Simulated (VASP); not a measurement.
Si: geometry relaxation (part 1 of 2)

System: Si (R-3m, 2 atoms in the cell).
Method: Kohn-Sham DFT of a periodic cell, LDA, VASP PAW LDA potentials, recommended, no spin polarisation (VASP 6.6.1).

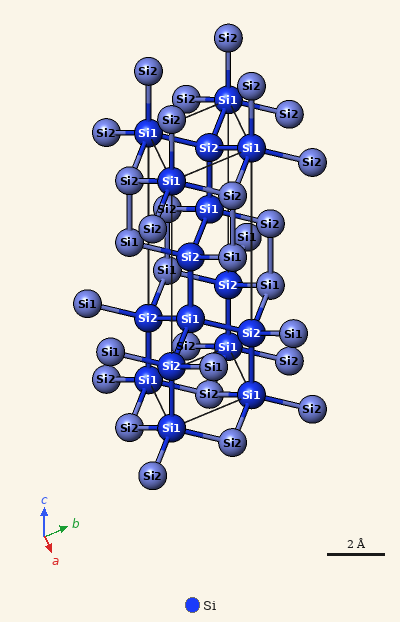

**Figure 1.** The starting structure (ball-and-stick view of the cell 3 times as large as that of the calculation, set on its symmetry axes, seen at an oblique angle; neighbours outside the cell are drawn fainter; atoms are numbered from 1 in the order of the input). Near neighbours in the crystal (not all of them lie inside the picture): Si has 4 Si at 2.35 to 2.45 Å.

**INCAR**
```
SYSTEM = Si
PREC = Accurate ; ENCUT = 520
EDIFF = 1E-6 ; ISMEAR = 0
SIGMA = 0.01 ; LREAL = .False.
LASPH = .True. ; NELM = 60
ALGO = Fast ; ISIF = 2
LWAVE = .False. ; LCHARG = .False.
GGA = CA ; IBRION = 2
NSW = 60 ; EDIFFG = -0.01
```

**KPOINTS**
```
regular mesh
0
Gamma
  10 10 10
  0 0 0
```

**POSCAR**
```
Si
1.0
    0.0854690885      2.7813854558      2.7813854558
    2.7813854558      0.0854690885      2.7813854558
    2.7813854558      2.7813854558      0.0854690885
Si
2
Direct
    0.0000000000      0.0000000000      0.0000000000
    0.2500000000      0.2500000000      0.2500000000
```

Machine: 1 thread of Intel Xeon (Granite Rapids), 64 GiB of memory available, shared host.

Launched with:
```bash
cat potpaw_LDA.64/Si/POTCAR > POTCAR
mpirun -np 1 vasp_std > vasp.out
```

**OSZICAR**
```
N       E                     dE             d eps       ncg     rms          rms(c)
DAV:   1     0.615192459839E+01    0.61519E+01   -0.32101E+03  1856   0.764E+02
DAV:   2    -0.118469267090E+02   -0.17999E+02   -0.17498E+02  2816   0.822E+01
DAV:   3    -0.121186058943E+02   -0.27168E+00   -0.27168E+00  2416   0.127E+01
DAV:   4    -0.121198670554E+02   -0.12612E-02   -0.12612E-02  2960   0.955E-01
DAV:   5    -0.121198687894E+02   -0.17341E-05   -0.17340E-05  2552   0.283E-02    0.486E+00
RMM:   6    -0.119457477244E+02    0.17412E+00   -0.69597E-02  1856   0.155E+00    0.291E+00
RMM:   7    -0.118663472660E+02    0.79400E-01   -0.15119E-01  1884   0.236E+00    0.221E-01
RMM:   8    -0.118669063706E+02   -0.55910E-03   -0.10928E-02  1856   0.842E-01    0.924E-02
RMM:   9    -0.118670001507E+02   -0.93780E-04   -0.29211E-03  1858   0.410E-01    0.883E-02
RMM:  10    -0.118670427979E+02   -0.42647E-04   -0.54330E-04  1859   0.215E-01    0.492E-02
RMM:  11    -0.118670591978E+02   -0.16400E-04   -0.14462E-04  1869   0.109E-01    0.205E-02
RMM:  12    -0.118670588721E+02    0.32567E-06   -0.25775E-05  1859   0.473E-02    0.854E-03
RMM:  13    -0.118670596994E+02   -0.82725E-06   -0.81126E-06  1773   0.263E-02
   1 F= -.11867060E+02 E0= -.11867060E+02  d E =-.118671E+02
       N       E                     dE             d eps       ncg     rms          rms(c)
DAV:   1    -0.118726892194E+02   -0.56303E-02   -0.18255E-01  2256   0.272E+00    0.158E-01
RMM:   2    -0.118731432867E+02   -0.45407E-03   -0.49571E-03  1856   0.657E-01    0.689E-02
RMM:   3    -0.118731942317E+02   -0.50945E-04   -0.68468E-04  1857   0.281E-01    0.295E-02
RMM:   4    -0.118731983158E+02   -0.40841E-05   -0.88656E-05  1861   0.105E-01    0.136E-02
RMM:   5    -0.118731999384E+02   -0.16226E-05   -0.19588E-05  1847   0.485E-02    0.465E-03
RMM:   6    -0.118732003851E+02   -0.44674E-06   -0.43618E-06  1636   0.221E-02
   2 F= -.11873200E+02 E0= -.11873200E+02  d E =-.614069E-02
       N       E                     dE             d eps       ncg     rms          rms(c)
DAV:   1    -0.118732483066E+02   -0.48368E-04   -0.12699E-03  2752   0.228E-01    0.110E-02
RMM:   2    -0.118732510024E+02   -0.26958E-05   -0.29860E-05  1816   0.504E-02    0.533E-03
RMM:   3    -0.118732512031E+02   -0.20068E-06   -0.37734E-06  1525   0.207E-02
   3 F= -.11873251E+02 E0= -.11873251E+02  d E =-.619150E-02
```

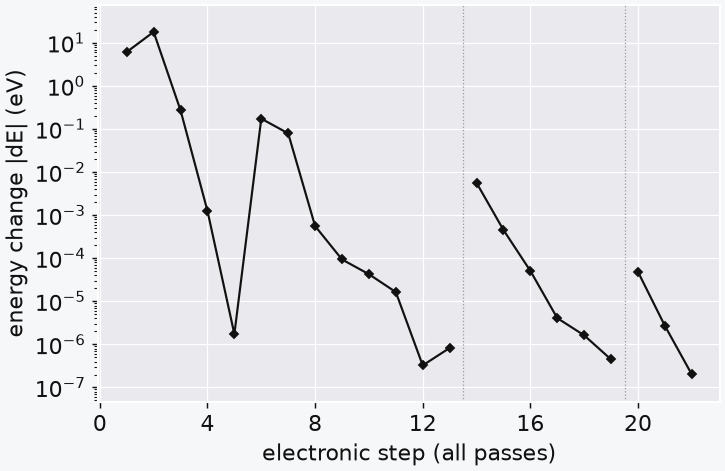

**Figure 2.** Convergence of the self-consistent field: energy change |dE| against the electronic step. Each stretch between dotted lines is the SCF of one geometry step of a relaxation. The 3 ionic steps take 3 to 13 electronic steps each. The density is held fixed in the first few steps, and dE rises again when its update begins.

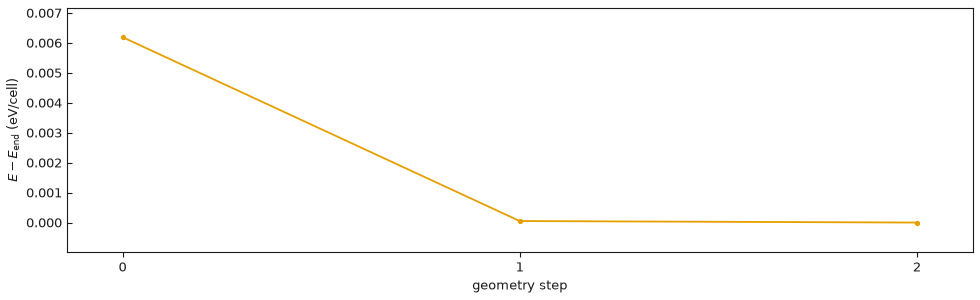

**Figure 3.** Progress of the relaxation, step by step (steps are counted from 0).

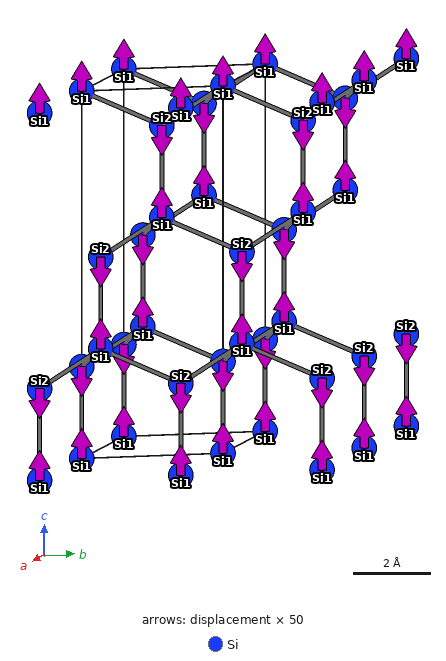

**Figure 4.** The starting structure with the displacements as pink arrows, magnified 50 times (ball-and-stick view of the cell 3 times as large as that of the calculation, set on its symmetry axes, repeated 2 × 2 × 1, seen slightly off an axis). The largest moves, 0.016 Å, are those of Si1 and Si2. The lattice vectors keep their values. Distances before and after: Si1–Si2 2.446 → 2.413 Å. The space group stays R-3m (No. 166). Over 2 geometry steps the energy falls by 6.2 meV per cell of the calculation. Largest force component: 0.21 eV/Å at the start, 0.00056 eV/Å at the end. (Atoms are counted from 1 in the order of the input.)

**Parts of OUTCAR**
```
SYSTEM = Si
   PREC = Accurate
   ENCUT = 520
   EDIFF = 1E-6
   ISMEAR = 0
   LREAL = .False.
   LASPH = .True.
   NELM = 60
   ISIF = 2
   GGA = CA
   IBRION = 2
   NSW = 60
   EDIFFG = -0.01

 ion  position               nearest neighbor table
   1  0.000  0.000  0.000-   2 2.35   2 2.35   2 2.35   2 2.45
   2  0.250  0.250  0.250-   1 2.35   1 2.35   1 2.35   1 2.45

  LATTYP: Found a trigonal (rhomboedric) cell.
 ALAT       =     3.9344014885
 COS(alpha) =     0.5304785050

  Lattice vectors:

 A1 = (   0.0854690885,   2.7813854558,   2.7813854558)
 A2 = (   2.7813854558,   0.0854690885,   2.7813854558)
 A3 = (   2.7813854558,   2.7813854558,   0.0854690885)

Analysis of symmetry for initial positions (statically):
=====================================================================
 Subroutine PRICEL returns:
 Original cell was already a primitive cell.

 Routine SETGRP: Setting up the symmetry group for a
 trigonal (rhombohedral) supercell.

 Subroutine GETGRP returns: Found 12 space group operations
 (whereof  6 operations were pure point group operations)
 out of a pool of 12 trial point group operations.

The static configuration has the point symmetry C_3v.
 The point group associated with its full space group is D_3d.

Analysis of symmetry for dynamics (positions and initial velocities):
=====================================================================
 Subroutine PRICEL returns:
 Original cell was already a primitive cell.

 Routine SETGRP: Setting up the symmetry group for a
 trigonal (rhombohedral) supercell.

 Subroutine GETGRP returns: Found 12 space group operations
 (whereof  6 operations were pure point group operations)
 out of a pool of 12 trial point group operations.

The dynamic configuration has the point symmetry C_3v.
 The point group associated with its full space group is D_3d.

 Subroutine INISYM returns: Found 12 space group operations
 (whereof  6 operations are pure point group operations),
 and found     1 'primitive' translations

----------------------------------------------------------------------------------------

                                     Primitive cell

  volume of cell :      41.0512

  direct lattice vectors                    reciprocal lattice vectors
     0.085469088  2.781385456  2.781385456    -0.188272158  0.182659230  0.182659230
     2.781385456  0.085469088  2.781385456     0.182659230 -0.188272158  0.182659230
     2.781385456  2.781385456  0.085469088     0.182659230  0.182659230 -0.188272158

  length of vectors
     3.934401488  3.934401488  3.934401488     0.319648548  0.319648548  0.319648548

  position of ions in fractional coordinates (direct lattice)
     0.000000000  0.000000000  0.000000000
     0.250000000  0.250000000  0.250000000

  ion indices of the primitive-cell ions
   primitive index   ion index
                 1           1
                 2           2

----------------------------------------------------------------------------------------

 KPOINTS: regular mesh

Automatic generation of k-mesh.
 Grid dimensions read from file:
 generate k-points for:   10   10   10

 Generating k-lattice:

  Cartesian coordinates                     Fractional coordinates (reciprocal lattice)
    -0.018827216  0.018265923  0.018265923     0.100000000  0.000000000  0.000000000
     0.018265923 -0.018827216  0.018265923     0.000000000  0.100000000  0.000000000
     0.018265923  0.018265923 -0.018827216     0.000000000  0.000000000  0.100000000

  Length of vectors
     0.031964855  0.031964855  0.031964855

  Shift w.r.t. Gamma in fractional coordinates (k-lattice)
     0.000000000  0.000000000  0.000000000

 Subroutine IBZKPT returns following result:
 ===========================================

 Found    116 irreducible k-points:

 Following reciprocal coordinates:
            Coordinates               Weight
  0.000000  0.000000  0.000000      1.000000
  0.100000  0.000000  0.000000      6.000000
  0.200000  0.000000  0.000000      6.000000
  0.300000  0.000000 -0.000000      6.000000
  0.400000 -0.000000 -0.000000      6.000000
  0.500000  0.000000  0.000000      3.000000
  0.100000  0.100000  0.000000      6.000000
  0.200000  0.100000  0.000000     12.000000
  0.300000  0.100000 -0.000000     12.000000
  0.400000  0.100000 -0.000000     12.000000
  0.500000  0.100000 -0.000000     12.000000
 -0.400000  0.100000  0.000000     12.000000
 -0.300000  0.100000  0.000000     12.000000
 -0.200000  0.100000 -0.000000     12.000000
 -0.100000  0.100000  0.000000      6.000000
  0.200000  0.200000  0.000000      6.000000
  0.300000  0.200000 -0.000000     12.000000
  0.400000  0.200000 -0.000000     12.000000
  0.500000  0.200000  0.000000     12.000000
 -0.400000  0.200000  0.000000     12.000000
 -0.300000  0.200000  0.000000     12.000000
 -0.200000  0.200000  0.000000      6.000000
  0.300000  0.300000 -0.000000      6.000000
  0.400000  0.300000 -0.000000     12.000000
 [... further k-points ...]
```

The LDA relaxation behind this (2 atoms in its input) took 29 s on one MPI rank of Intel Xeon 6975P-C (Granite Rapids). The machine was shared, so the time is rough.
